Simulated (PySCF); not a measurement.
# C9H8O3Ru (RuCp(CO)2(COMe)): what the fields show

| atom | x (Å) | y (Å) | z (Å) |
| --- | --- | --- | --- |
| Ru | 0.3115 | 0.3705 | -0.1067 |
| C | -0.6596 | 0.5445 | 1.9389 |
| C | 0.4670 | 1.4360 | 1.9198 |
| C | 1.6310 | 0.6568 | 1.7329 |
| C | 1.2389 | -0.7231 | 1.6448 |
| C | -0.1708 | -0.7822 | 1.8038 |
| H | -1.6992 | 0.8304 | 2.0893 |
| H | 0.4273 | 2.5192 | 2.0224 |
| H | 2.6507 | 1.0341 | 1.6717 |
| H | 1.9007 | -1.5767 | 1.5133 |
| H | -0.7716 | -1.6886 | 1.7663 |
| C | 1.6176 | 0.3296 | -1.4254 |
| O | 2.4424 | 0.3185 | -2.2232 |
| C | -0.6540 | 1.6403 | -1.0486 |
| O | -1.2339 | 2.4744 | -1.5863 |
| C | -0.5259 | -1.2305 | -1.1334 |
| C | -1.5537 | -1.0014 | -2.2185 |
| O | -0.1862 | -2.3456 | -0.8333 |
| H | -1.8762 | -1.9633 | -2.6433 |
| H | -2.4185 | -0.4605 | -1.8061 |
| H | -1.1240 | -0.3662 | -3.0080 |

Geometry: PBE0-D3(BJ)/def2-SVP; core potentials replace the inner electrons of Ru.

Theory: PBE0/def2-SVPD, SCF density, gas phase, scalar-relativistic core potentials on the heavy atoms (PySCF).

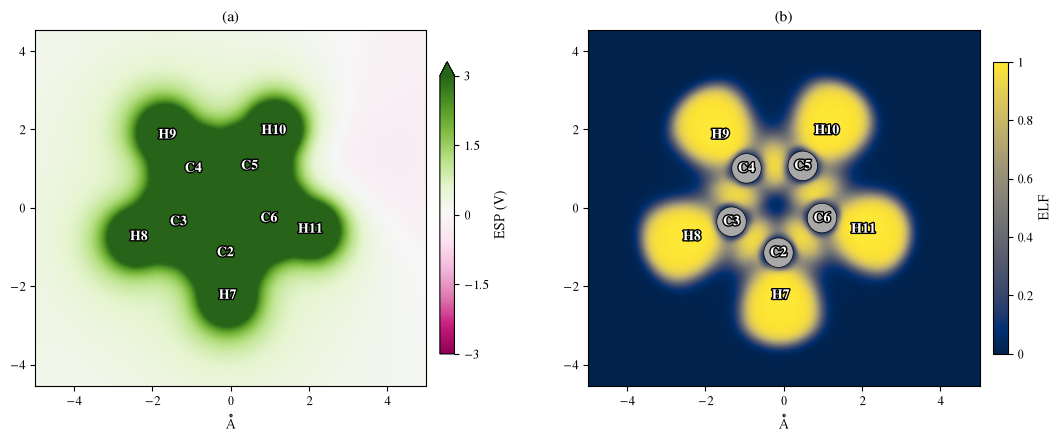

Figure 1. (a) molecular electrostatic potential; (b) electron localisation function on the plane of atoms C4, C5 and C6. Grey discs cover the atomic cores in the ELF map.

**Read the bonding off the picture.**

- Atoms in the plane: C and H.
- C–C (1.41 Å): the ELF peaks at about 0.95 between the atoms: localised, covalent bonding.
- C–H (1.09 Å): the ELF climbs to about 1 towards the hydrogen, as it does in any bond to H: an ordinary covalent bond to hydrogen.
- The potential has no marked negative region in this plane.

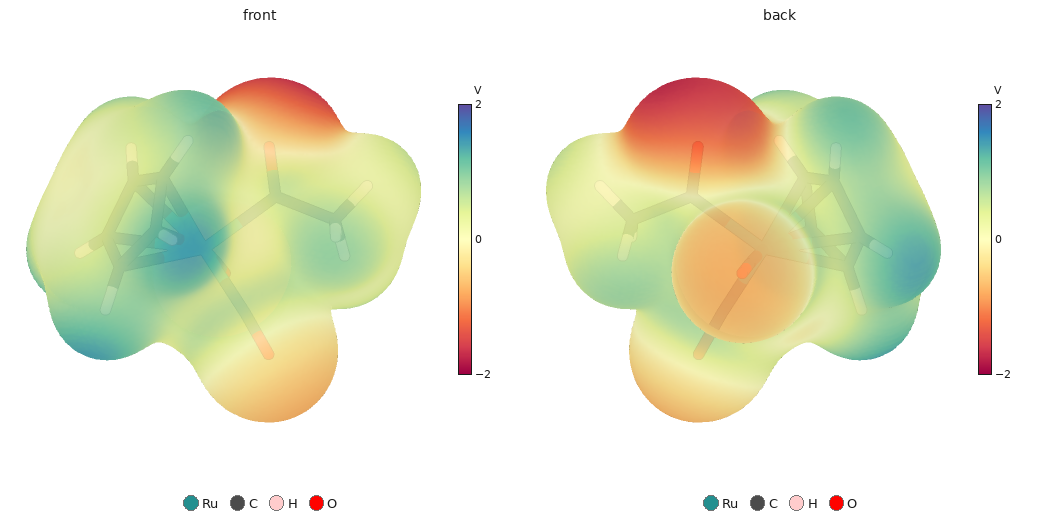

Figure 2. The molecular electrostatic potential painted on the density surface at 0.002 e/bohr³, seen from the front and from behind; red is negative and blue positive.

**Describe the electrostatic potential map.**

The most negative region (about −1.7 V) lies over O18, the most positive (about +1.4 V) over H7, H8 and H9. O18 is a likely acceptor of a hydrogen bond.

Timing: the TDDFT PBE0/def2-SVPD run behind this (21 atoms in its input) took 92 s (wall time) on 2 threads of Intel Xeon 6975P-C, with a peak memory of 2.4 GiB. The host was shared with other jobs, which can slow a run.
